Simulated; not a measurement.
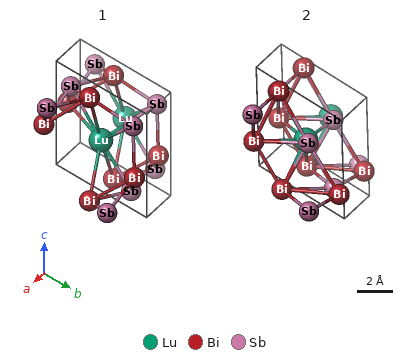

Two geometries of solid LuBi2Sb3 (built on the CeAl2Cu3-65 type type), drawn at one scale. One is the start of a relaxation, the other its converged end. The picture is a ball-and-stick view of the cell of the calculation, reduced to other axes, repeated 2 × 1 × 1 with one cell outlined, seen slightly off an axis. Lengths and directions refer to the drawn axes.

The calculation used DFT, PBEsol, plane waves, PAW. Set-up: plane-wave cutoff 420 eV; k-point mesh 6 × 6 × 6; occupations fermi dirac; smearing width 0.05 eV; no spin polarisation; cell and atoms relaxed; force threshold 0.01 eV/Å; at most 120 steps.

Q: Which geometry has the lower energy?

A: Structure 2 is the relaxed one. Case: shaken. The energy falls by 2.347 eV per cell of the calculation in 18 accepted moves (19 points after the start). The largest force component goes from 0.13 to 0.0044 eV/Å. Pressure: 1.66 GPa at the start and 0.00 GPa at the end. At 1 point the geometry stayed and the basis and grid were re-selected for the new cell (energy shift of 1.9 meV per cell of the calculation at most each time). The atom that moves furthest relative to the cell is a Sb atom (1.34 Å along [0 −1 −1]). By element the largest moves are Sb 1.34 Å, Bi 0.91 Å, Lu 0.42 Å. The volume changes by −6.1 %, with a 5.510 → 5.867 Å (+6.5 %), b 6.032 → 5.772 Å (−4.3 %), c 6.067 → 5.772 Å (−4.9 %), α 117.9° → 121.1°, β 90.2° → 90.0°, γ 90.4° → 90.0°. Near-neighbour distances that change, for instance: Bi–Sb 5.297 → 3.213 Å, Bi–Sb 5.273 → 3.213 Å, Bi–Bi 5.119 → 3.198 Å, Lu–Sb 4.175 → 5.490 Å. Bond angles that change, for instance: Bi–Sb–Bi 176.7° → 118.1°, Bi–Sb–Bi 120.3° → 178.3°, Bi–Sb–Bi 115.0° → 57.9°. The space group (tolerance 0.01 Å) goes from P1 (No. 1) to Amm2 (No. 38). Cost: 21 min on 2 threads of Arm Neoverse V2, with other jobs on the host, peak memory 1.1 GiB.
